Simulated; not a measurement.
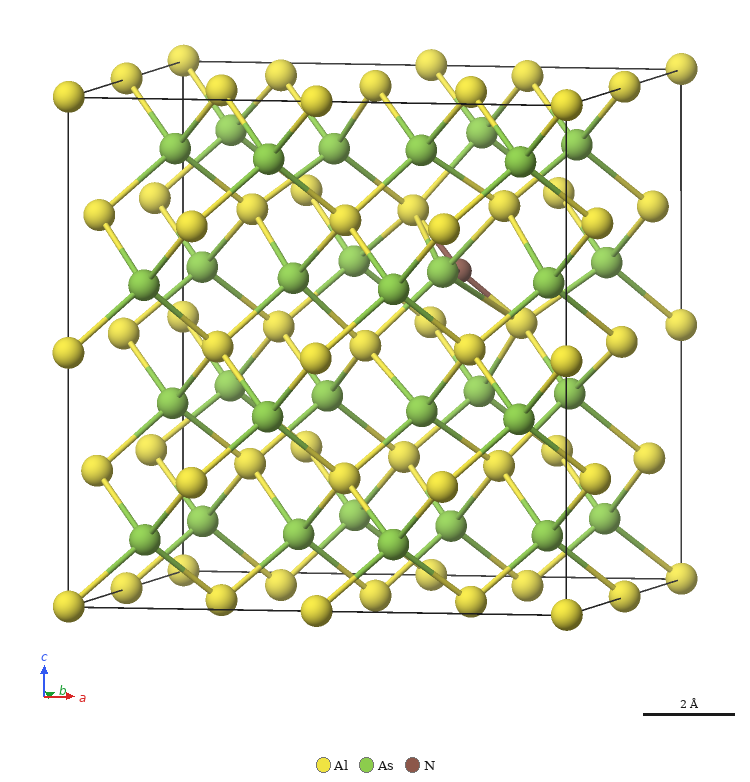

The structure as given in the input (ball-and-stick view of the cell of the calculation, seen at an oblique angle). An atom can appear more than once, as a periodic image.

## Run report: Al$_{32}$As$_{32}$N, single-point calculation (part 1 of 2)

System: Al$_{32}$As$_{32}$N (defect cell, 65 atoms in the cell).
Method: DFT, HSE06, PAW, plane waves (unnamed code).

### Input
```yaml
crystal:
  lattice:
    - [11.348197, 0.000000, 0.000000]
    - [0.000000, 11.348197, 0.000000]
    - [0.000000, 0.000000, 11.348197]
  atoms:
    - { symbol: Al, position: [0.001638, 0.997424, 0.001357] }
    - { symbol: Al, position: [0.000653, 0.998418, 0.498936] }
    - { symbol: Al, position: [0.001923, 0.499874, 0.001785] }
    - { symbol: Al, position: [0.995617, 0.502283, 0.501006] }
    - { symbol: Al, position: [0.498961, 0.998475, 0.000606] }
    - { symbol: Al, position: [0.495916, 0.003715, 0.495654] }
    - { symbol: Al, position: [0.501229, 0.502158, 0.995141] }
    - { symbol: Al, position: [0.486527, 0.477281, 0.486895], spin: 0.167 }
    - { symbol: Al, position: [0.250014, 0.250498, 0.000090] }
    - { symbol: Al, position: [0.242987, 0.246489, 0.497510] }
    - { symbol: Al, position: [0.255250, 0.746142, 0.994503] }
    - { symbol: Al, position: [0.249831, 0.749619, 0.501299] }
    - { symbol: Al, position: [0.751913, 0.246637, 0.005371] }
    - { symbol: Al, position: [0.749690, 0.245353, 0.499950] }
    - { symbol: Al, position: [0.749422, 0.749224, 0.001038] }
    - { symbol: Al, position: [0.733181, 0.767651, 0.514875], spin: 0.167 }
    - { symbol: Al, position: [0.248372, 0.997112, 0.248151] }
    - { symbol: Al, position: [0.247997, 0.999987, 0.750979] }
    - { symbol: Al, position: [0.249784, 0.500672, 0.249748] }
    - { symbol: Al, position: [0.254041, 0.501431, 0.749199] }
    - { symbol: Al, position: [0.751045, 0.999950, 0.248093] }
    - { symbol: Al, position: [0.753948, 0.002144, 0.753652] }
    - { symbol: Al, position: [0.749396, 0.501606, 0.253726] }
    - { symbol: Al, position: [0.764865, 0.480606, 0.765176], spin: 0.167 }
    - { symbol: Al, position: [0.000212, 0.250473, 0.249905] }
    - { symbol: Al, position: [0.005387, 0.247152, 0.751773] }
    - { symbol: Al, position: [0.994767, 0.746372, 0.255198] }
    - { symbol: Al, position: [0.001228, 0.749195, 0.749210] }
    - { symbol: Al, position: [0.497707, 0.247063, 0.243213] }
    - { symbol: Al, position: [0.499879, 0.245136, 0.749604] }
    - { symbol: Al, position: [0.501442, 0.749584, 0.249645] }
    - { symbol: Al, position: [0.515647, 0.768065, 0.732629], spin: 0.167 }
    - { symbol: As, position: [0.125156, 0.125104, 0.125014] }
    - { symbol: As, position: [0.124046, 0.121650, 0.624856] }
    - { symbol: As, position: [0.125736, 0.626374, 0.125840] }
    - { symbol: As, position: [0.125415, 0.623566, 0.624986] }
    - { symbol: As, position: [0.624831, 0.121679, 0.124367] }
    - { symbol: As, position: [0.625200, 0.121403, 0.625049] }
    - { symbol: As, position: [0.625079, 0.623550, 0.125078] }
    - { symbol: As, position: [0.622828, 0.560111, 0.627883], spin: 0.167 }
    - { symbol: As, position: [0.375270, 0.378272, 0.122111] }
    - { symbol: As, position: [0.368008, 0.364775, 0.625441] }
    - { symbol: As, position: [0.374502, 0.872105, 0.124276] }
    - { symbol: As, position: [0.371053, 0.881329, 0.622337] }
    - { symbol: As, position: [0.875022, 0.377139, 0.127516] }
    - { symbol: As, position: [0.880222, 0.366520, 0.624479] }
    - { symbol: As, position: [0.875934, 0.872753, 0.125841] }
    - { symbol: As, position: [0.878747, 0.878510, 0.627954] }
    - { symbol: As, position: [0.370780, 0.127111, 0.370541] }
    - { symbol: As, position: [0.373921, 0.123666, 0.876354] }
    - { symbol: As, position: [0.376267, 0.624873, 0.376171] }
    - { symbol: As, position: [0.388507, 0.630901, 0.861011] }
    - { symbol: As, position: [0.876438, 0.123771, 0.373900] }
    - { symbol: As, position: [0.878916, 0.126370, 0.878701] }
    - { symbol: As, position: [0.861484, 0.630921, 0.388070] }
    - { symbol: As, position: [0.877052, 0.625547, 0.876936] }
    - { symbol: As, position: [0.122257, 0.378066, 0.375173] }
    - { symbol: As, position: [0.127760, 0.377310, 0.874971] }
    - { symbol: As, position: [0.124546, 0.872289, 0.374455] }
    - { symbol: As, position: [0.125947, 0.872572, 0.875812] }
    - { symbol: As, position: [0.625767, 0.365448, 0.368389] }
    - { symbol: As, position: [0.624586, 0.365864, 0.880399] }
    - { symbol: As, position: [0.622431, 0.881196, 0.370861] }
    - { symbol: As, position: [0.628245, 0.878696, 0.878648] }
    - { symbol: N, position: [0.619343, 0.720897, 0.618618], spin: 0.167 }
  symmetry: { detect: false }
kpoints:
  mp_grid: { grid: [1, 1, 1], shift: [0.25, 0.25, 0.25] }
hamiltonian:
  xc: hse06
magnetization:
  spin_polarized: true
scf:
  occupations: { method: fermi_dirac, width: 0.01 }
output:
  forces: true
  eigenvalues: true
  populations: true
  eigenstates: { kpoints: [[0.25, 0.25, 0.25]], e_range: [-6.0, 6.0], localisation: true }
```

Machine: 1 × NVIDIA H100 80GB HBM3, 4 threads of AMD EPYC, 45 GiB of memory available, shared host.

Run as:
```bash
dft run in.yaml --threads 4 --pin off --max-ram 42750MiB --runs-dir r --events-out ev --progress --plain --backend cuda --devices 0, --max-vram 37GiB
```

### The program's output
```
Pseudopotentials: kind: paw
Functional definition: HSE06
  parameter a = 0.25
  parameter omega = 0.11/bohr
  exchange = pbe_x - a*pbe_x_sr(omega) + a*exact_x_sr(omega)
  correlation = pbe_c
Crystal: 65 atoms, lattice volume = 1461.439 Å³
Basis set: ecut = 420 eV, 28425 PW (Γ), exchange–correlation on 160×160×160 points (8 copies of the dense FFT grid, shifted against one another)
Bands: 357, of which v1, the nominal top of the filled ones, is band 291 counted from 1 (290 counted from 0)
Symmetry: 1 space group operations
k-points: 1
Non-local potential: Al, projectors of the file, l = 0: 2, l = 1: 2, l = 2: 1
Non-local potential: As, projectors of the file, l = 0: 2, l = 1: 2, l = 2: 3, l = 3: 1
Non-local potential: N, projectors of the file, l = 0: 2, l = 1: 2, l = 2: 1
PAW form: soft (Blöchl's): semilocal exchange-correlation on the pseudo side does not see the compensation charge
PAW frozen core: Al, regenerated for the run's functional, and the local potential with it (the file was generated under x = pbe(κ = 0.804, μ = 0.2195149727645171), c = pbe(β = 0.06672455060314922))
PAW frozen core: As, regenerated for the run's functional, and the local potential with it (the file was generated under x = pbe(κ = 0.804, μ = 0.2195149727645171), c = pbe(β = 0.06672455060314922))
PAW frozen core: N, regenerated for the run's functional, and the local potential with it (the file was generated under x = pbe(κ = 0.804, μ = 0.2195149727645171), c = pbe(β = 0.06672455060314922))
PAW one-centre angular grid: Al, 110 points (default); XC on 64 Gauss nodes
PAW one-centre angular grid: As, 590 points (default); XC on 64 Gauss nodes
PAW one-centre angular grid: N, 110 points (default); XC on 64 Gauss nodes
Initial density: superposition of atomic densities (chi_scale 0.1, normalization cell, long waves kept (reshape's long-wave potential 0.39 eV rms))
Starting moments: Σ|m| = 1.002 μB on 6 of 65 sites
Initial wavefunctions: pseudopotential atomic-orbital guess
Functional: x = pbe(κ = 0.804, μ = 0.2195149727645171), c = pbe(β = 0.06672455060314922), warm-up for x = pbe(κ = 0.804, μ = 0.2195149727645171) + 0.25 (exact − pbe) at short range (hse, ω = 0.20786987370883472 Å⁻¹), c = pbe(β = 0.06672455060314922); HSE06 as pw.x's `hse` composes it (authors' and Libxc's form: `xc: wpbeh`)
iter 1 solved again at ethr=6.31e-3 eV; its pass at ethr=1.00e-1 eV (dr2=3.67e1 eV) is discarded
SCF iter   1: F=—  HF=-173017.755444 eV  |F-HF|=—  |Δ(HF+E_count)|=         —  Δρ=1.99e-2 (↑1.98e-2 ↓1.99e-2)  dr2=3.68e1  dr2_m=8.11e-2  M=0.938 μB ∫|m|=0.998 μB  β_m=0.30  ethr=6.31e-3  ⟨swp⟩=20.0  Hψ=4083  notcnv=2
preconditioner: auto → none  [insulator: Δε(μ)=0.069 eV  Ē_g=8.714 eV  σ=0.010 eV  W_gap=0.94  n_scr=304 (ndim 8)  ℏωp=15.7 eV  f_vac=0.000  D(μ)=6.02/eV (n_scr^D=18)]
SCF iter   2: F=—  HF=-173011.063169 eV  |F-HF|=—  |Δ(HF+E_count)|=    6.69e0  Δρ=1.27e-2 (↑1.27e-2 ↓1.25e-2)  dr2=1.15e1  dr2_m=4.40e-2  M=1.000 μB ∫|m|=1.052 μB  β_m=0.30  ethr=6.31e-3  ⟨swp⟩=4.0  Hψ=1766  notcnv=0
SCF iter   3: F=—  HF=-173009.789021 eV  |F-HF|=—  |Δ(HF+E_count)|=    1.27e0  Δρ=7.91e-3 (↑7.91e-3 ↓7.86e-3)  dr2=4.27e0  dr2_m=3.05e-2  M=1.000 μB ∫|m|=1.063 μB  β_m=0.30  ethr=1.98e-3  ⟨swp⟩=5.0  Hψ=1818  notcnv=0
SCF iter   4: F=—  HF=-173009.318677 eV  |F-HF|=—  |Δ(HF+E_count)|=   4.70e-1  Δρ=3.66e-3 (↑3.66e-3 ↓3.62e-3)  dr2=5.35e-1  dr2_m=1.55e-2  M=1.000 μB ∫|m|=1.064 μB  β_m=0.30  ethr=7.36e-4  ⟨swp⟩=5.0  Hψ=1739  notcnv=0
SCF iter   5: F=—  HF=-173009.300200 eV  |F-HF|=—  |Δ(HF+E_count)|=   1.85e-2  Δρ=1.44e-3 (↑1.43e-3 ↓1.44e-3)  dr2=6.00e-2  dr2_m=9.09e-3  M=1.000 μB ∫|m|=1.069 μB  β_m=0.30  ethr=9.20e-5  ⟨swp⟩=10.5  Hψ=1880  notcnv=0  defer=30
SCF iter   6: F=—  HF=-173009.310305 eV  |F-HF|=—  |Δ(HF+E_count)|=   1.01e-2  Δρ=7.63e-4 (↑7.23e-4 ↓7.63e-4)  dr2=6.25e-3  dr2_m=5.53e-3  M=1.000 μB ∫|m|=1.077 μB  β_m=0.30  ethr=1.03e-5  ⟨swp⟩=11.0  Hψ=2234  notcnv=0  defer=28
SCF iter   7: F=—  HF=-173009.315060 eV  |F-HF|=—  |Δ(HF+E_count)|=   4.76e-3  Δρ=5.54e-4 (↑5.24e-4 ↓5.54e-4)  dr2=2.18e-3  dr2_m=3.22e-3  M=1.000 μB ∫|m|=1.083 μB  β_m=0.30  ethr=1.08e-6  ⟨swp⟩=8.0  Hψ=2140  notcnv=0  defer=32
SCF iter   8: F=—  HF=-173009.318160 eV  |F-HF|=—  |Δ(HF+E_count)|=   3.10e-3  Δρ=3.99e-4 (↑3.82e-4 ↓3.99e-4)  dr2=5.30e-4  dr2_m=1.89e-3  M=1.000 μB ∫|m|=1.088 μB  β_m=0.30  ethr=3.76e-7  ⟨swp⟩=7.0  Hψ=1737  notcnv=0  defer=19
SCF iter   9: F=—  HF=-173009.320221 eV  |F-HF|=—  |Δ(HF+E_count)|=   2.06e-3  Δρ=2.93e-4 (↑2.88e-4 ↓2.93e-4)  dr2=6.14e-5  dr2_m=1.11e-3  M=1.000 μB ∫|m|=1.092 μB  β_m=0.30  ethr=9.11e-8  ⟨swp⟩=7.5  Hψ=1737  notcnv=0  defer=18
SCF iter  10: F=—  HF=-173009.321430 eV  |F-HF|=—  |Δ(HF+E_count)|=   1.21e-3  Δρ=2.27e-4 (↑2.17e-4 ↓2.27e-4)  dr2=2.02e-5  dr2_m=6.58e-4  M=1.000 μB ∫|m|=1.096 μB  β_m=0.30  ethr=1.06e-8  ⟨swp⟩=7.0  Hψ=2083  notcnv=0  defer=12
Mixer restart at iter 10: flushing history
spin-set hold released at iteration 10 (site moments contracting): the magnetisation degrees of freedom join the quasi-Newton model from the next iteration; the mixer history was flushed
SCF iter  11: F=—  HF=-173009.322154 eV  |F-HF|=—  |Δ(HF+E_count)|=   7.24e-4  Δρ=1.76e-4 (↑1.66e-4 ↓1.76e-4)  dr2=1.37e-5  dr2_m=3.89e-4  M=1.000 μB ∫|m|=1.099 μB  β_m=0.65  ethr=3.48e-9  ⟨swp⟩=7.5  Hψ=1716  notcnv=0  defer=7
SCF iter  12: F=—  HF=-173009.323285 eV  |F-HF|=—  |Δ(HF+E_count)|=   1.13e-3  Δρ=2.72e-5 (↑2.20e-5 ↓2.72e-5)  dr2=1.05e-4  dr2_m=2.28e-6  M=1.000 μB ∫|m|=1.111 μB  β_m=0.51  ethr=2.35e-9  ⟨swp⟩=9.0  Hψ=2144  notcnv=0  defer=6
SCF iter  13: F=-173009.323263 eV  HF=-173009.323269 eV  |F-HF|=6.54e-6  |Δ(HF+E_count)|=   1.54e-5  Δρ=1.17e-5 (↑1.17e-5 ↓1.03e-5)  dr2=9.77e-6  dr2_m=1.11e-6  M=1.000 μB ∫|m|=1.111 μB  ethr=2.35e-9  ⟨swp⟩=7.5  Hψ=1766  notcnv=0  defer=4
SCF 1 stopped early in 13 iterations: F = -173009.323263 eV  dr2 = 9.77e-6
  greatest PAW one-centre occupation: 1.000 electrons in one spin orbital (limit 2), on the As atom at site 39 (counted from 0), in its partial waves of l = 2
Initial density: handed on by an earlier stage of this run
Starting moments: Σ|m| = 1.002 μB on 6 of 65 sites; this step starts from the density that it was given
Initial wavefunctions: those handed on with the density
Functional: x = pbe(κ = 0.804, μ = 0.2195149727645171) + 0.25 (exact − pbe) at short range (hse, ω = 0.20786987370883472 Å⁻¹), c = pbe(β = 0.06672455060314922); HSE06 as pw.x's `hse` composes it (authors' and Libxc's form: `xc: wpbeh`)
Exchange kernel: α = 0.2500, screened, ω = 0.2079 Å⁻¹, Wigner–Seitz truncation, v(0) = 960.1209 eV·Å³, q-mesh 1×1×1, nearest image of the exchange supercell L = 11.35 Å, pair-density grid 60×60×60, without the augmentation charges, whose exchange is taken in its separable form (sized by the pseudopotential files, 80×80×80 at the most)
Frozen-core exchange: fock
SCF iter   1: F=—  HF=-173064.448936 eV  |F-HF|=—  |Δ(HF+E_count)|=         —  Δρ=2.20e-3 (↑2.15e-3 ↓2.20e-3)  dr2=1.84e-1  dr2_m=8.80e-4  M=1.000 μB ∫|m|=1.151 μB  β_m=0.30  ethr=1.68e-8  ⟨swp⟩=17.0  Hψ=5014  notcnv=0
preconditioner: auto → none  [insulator: Δε(μ)=1.366 eV  Ē_g=9.637 eV  σ=0.010 eV  W_gap=1.00  n_scr=304 (ndim 8)  ℏωp=15.6 eV  f_vac=0.005  D(μ)=0.00/eV (n_scr^D=0)]
SCF iter   2: F=—  HF=-173064.402471 eV  |F-HF|=—  |Δ(HF+E_count)|=   4.65e-2  Δρ=1.65e-3 (↑1.61e-3 ↓1.65e-3)  dr2=6.77e-2  dr2_m=7.58e-4  M=1.000 μB ∫|m|=1.154 μB  β_m=0.45  ethr=1.68e-8  ⟨swp⟩=8.0  Hψ=3307  notcnv=0
SCF iter   3: F=—  HF=-173064.352796 eV  |F-HF|=—  |Δ(HF+E_count)|=   4.97e-2  Δρ=5.98e-4 (↑5.91e-4 ↓5.98e-4)  dr2=1.51e-2  dr2_m=1.67e-4  M=1.000 μB ∫|m|=1.158 μB  β_m=0.54  ethr=1.68e-8  ⟨swp⟩=6.0  Hψ=3549  notcnv=0
SCF iter   4: F=—  HF=-173064.347461 eV  |F-HF|=—  |Δ(HF+E_count)|=   5.34e-3  Δρ=2.90e-4 (↑2.84e-4 ↓2.90e-4)  dr2=1.05e-2  dr2_m=6.18e-5  M=1.000 μB ∫|m|=1.158 μB  β_m=0.48  ethr=1.68e-8  ⟨swp⟩=6.0  Hψ=3201  notcnv=0
SCF iter   5: F=—  HF=-173064.345917 eV  |F-HF|=—  |Δ(HF+E_count)|=   1.54e-3  Δρ=1.50e-4 (↑1.45e-4 ↓1.50e-4)  dr2=2.12e-3  dr2_m=2.35e-5  M=1.000 μB ∫|m|=1.159 μB  β_m=0.43  ethr=1.68e-8  ⟨swp⟩=5.0  Hψ=2892  notcnv=0
SCF iter   6: F=—  HF=-173064.344991 eV  |F-HF|=—  |Δ(HF+E_count)|=   9.26e-4  Δρ=4.04e-5 (↑4.04e-5 ↓4.00e-5)  dr2=1.20e-4  dr2_m=6.58e-6  M=1.000 μB ∫|m|=1.160 μB  β_m=0.57  ethr=1.68e-8  ⟨swp⟩=5.0  Hψ=2461  notcnv=0
SCF iter   7: F=-173064.344954 eV  HF=-173064.344971 eV  |F-HF|=1.68e-5  |Δ(HF+E_count)|=   2.02e-5  Δρ=1.59e-5 (↑1.59e-5 ↓1.45e-5)  dr2=2.26e-5  dr2_m=1.01e-6  M=1.000 μB ∫|m|=1.160 μB  ethr=1.68e-8  ⟨swp⟩=6.5  Hψ=1671  notcnv=0  defer=2
SCF 2 stopped early in 7 iterations: F = -173064.344954 eV  dr2 = 2.26e-5
  Residual-converged pass: ⟨swp⟩=3.5  Hψ=1877  notcnv=0  max |occ|·‖R‖ = 6.4e-6 eV (tolerance 6.7e-6 eV)  dr2=2.34e-5  dr2_m=1.02e-6  dr2_onsite=1.17e-6  max |Δocc| = 0.0e0
  greatest PAW one-centre occupation: 0.999 electrons in one spin orbital (limit 2), on the As atom at site 39 (counted from 0), in its partial waves of l = 2
hybrid outer 1: dexx = +1.754e-1 eV, tail = 7.78e-4 eV
SCF iter   1: F=—  HF=-173064.350569 eV  |F-HF|=—  |Δ(HF+E_count)|=         —  Δρ=2.02e-5 (↑1.92e-5 ↓2.02e-5)  dr2=1.18e-5  dr2_m=4.32e-7  M=1.000 μB ∫|m|=1.160 μB  β_m=0.30  ethr=6.69e-7  ⟨swp⟩=12.0  Hψ=1604  notcnv=0
preconditioner: auto → none  [insulator: Δε(μ)=1.507 eV  Ē_g=9.635 eV  σ=0.010 eV  W_gap=1.00  n_scr=304 (ndim 8)  ℏωp=15.6 eV  f_vac=0.006  D(μ)=0.00/eV (n_scr^D=0)]
SCF iter   2: F=—  HF=-173064.350587 eV  |F-HF|=—  |Δ(HF+E_count)|=   1.76e-5  Δρ=1.64e-5 (↑1.59e-5 ↓1.64e-5)  dr2=6.14e-6  dr2_m=2.55e-7  M=1.000 μB ∫|m|=1.160 μB  β_m=0.37  ethr=1.95e-9  ⟨swp⟩=6.0  Hψ=2606  notcnv=0
SCF iter   3: F=—  HF=-173064.350587 eV  |F-HF|=—  |Δ(HF+E_count)|=   1.56e-7  Δρ=9.10e-6 (↑8.96e-6 ↓9.10e-6)  dr2=1.73e-6  dr2_m=1.13e-7  M=1.000 μB ∫|m|=1.160 μB  β_m=0.55  ethr=1.04e-9  ⟨swp⟩=6.5  Hψ=1379  notcnv=0  defer=8
SCF iter   4: F=—  HF=-173064.350587 eV  |F-HF|=—  |Δ(HF+E_count)|=   5.32e-7  Δρ=3.76e-6 (↑3.41e-6 ↓3.76e-6)  dr2=1.85e-6  dr2_m=2.74e-8  M=1.000 μB ∫|m|=1.160 μB  β_m=0.45  ethr=2.95e-10  ⟨swp⟩=7.5  Hψ=1831  notcnv=0  defer=16
iter 5 solved again at ethr=1.30e-11 eV; its pass at ethr=2.95e-10 eV (dr2=7.54e-8 eV) is discarded
SCF iter   5: F=—  HF=-173064.350587 eV  |F-HF|=—  |Δ(HF+E_count)|=   3.39e-7  Δρ=1.51e-6 (↑1.48e-6 ↓1.51e-6)  dr2=7.62e-8  dr2_m=1.10e-8  M=1.000 μB ∫|m|=1.160 μB  β_m=0.54  ethr=1.30e-11  ⟨swp⟩=6.5  Hψ=3343  notcnv=0  defer=22
SCF iter   6: F=—  HF=-173064.350587 eV  |F-HF|=—  |Δ(HF+E_count)|=   1.62e-8  Δρ=7.18e-7 (↑7.18e-7 ↓6.82e-7)  dr2=1.35e-8  dr2_m=2.69e-9  M=1.000 μB ∫|m|=1.160 μB  β_m=0.52  ethr=1.26e-11  ⟨swp⟩=9.0  Hψ=1830  notcnv=0  defer=10
SCF iter   7: F=—  HF=-173064.350587 eV  |F-HF|=—  |Δ(HF+E_count)|=   2.74e-9  Δρ=3.42e-7 (↑3.05e-7 ↓3.42e-7)  dr2=6.93e-9  dr2_m=5.75e-10  M=1.000 μB ∫|m|=1.160 μB  β_m=0.52  ethr=2.81e-12 (applied; sched 2.10e-12)  ⟨swp⟩=7.0  Hψ=1543  notcnv=0  defer=12
SCF iter   8: F=—  HF=-173064.350587 eV  |F-HF|=—  |Δ(HF+E_count)|=   1.63e-9  Δρ=1.69e-7 (↑1.61e-7 ↓1.69e-7)  dr2=1.84e-9  dr2_m=2.44e-10  M=1.000 μB ∫|m|=1.160 μB  β_m=0.52  ethr=2.73e-12 (applied; sched 1.14e-12)  ⟨swp⟩=5.0  Hψ=1368  notcnv=0  defer=17
SCF iter   9: F=-173064.350587 eV  HF=-173064.350587 eV  |F-HF|=1.75e-10  |Δ(HF+E_count)|=  8.73e-11  Δρ=8.47e-8 (↑7.96e-8 ↓8.47e-8)  dr2=3.00e-10  dr2_m=7.80e-11  M=1.000 μB ∫|m|=1.160 μB  ethr=2.70e-12 (applied; sched 1.00e-12)  ⟨swp⟩=10.0  Hψ=1321  notcnv=0
SCF 3 converged in 9 iterations: F = -173064.350587 eV  dr2 = 3.00e-10
  Residual-converged pass: ⟨swp⟩=3.0  Hψ=1839  notcnv=0  max |occ|·‖R‖ = 2.5e-7 eV (tolerance 2.7e-7 eV)  dr2=3.79e-10  dr2_m=8.56e-11  dr2_onsite=3.73e-11  max |Δocc| = 0.0e0
```

The HSE06 single point behind this (65 atoms in its input) needed 81 s on one NVIDIA H100 GPU, with 4 threads of AMD EPYC 7R13. The machine was shared, and the unnamed code was a development build.
